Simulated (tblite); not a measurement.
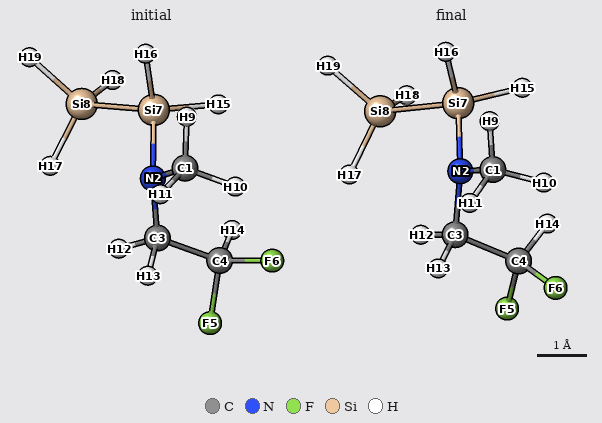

The structure of C₃H₁₁F₂NSi₂ before (left) and after (right) a relaxation, at one scale.

The picture is a ball-and-stick view, seen from a free direction.

Method: GFN2-xTB geometry optimisation, gas phase in tblite 0.8.0. 

Question: Describe what moved and what it gained.

Answer: The atom that moves furthest after the best rigid fit is F6 (0.70 Å). By element the largest moves are F 0.70 Å, H 0.54 Å, N 0.20 Å, Si 0.17 Å, C 0.15 Å. Among the contacts that change: Si7–Si8 2.181 → 2.306 Å, N2–C3 1.378 → 1.432 Å, C4–F5 1.410 → 1.356 Å, C3–H13 1.147 → 1.097 Å. Bond angles that change, for instance: C1–N2–Si7 112.8° → 120.1°, C3–C4–F6 118.6° → 111.9°, N2–C3–C4 120.4° → 113.8°. Groups turn about C3–C4 by about 20°. Over 114 geometry steps the energy falls by 0.719 eV.

The GFN2-xTB geometry optimisation behind this (19 atoms in its input) took 1.5 s of wall time on one thread of Arm Neoverse N1, with a peak memory of 0.18 GiB. The host was shared, so the time is rough.
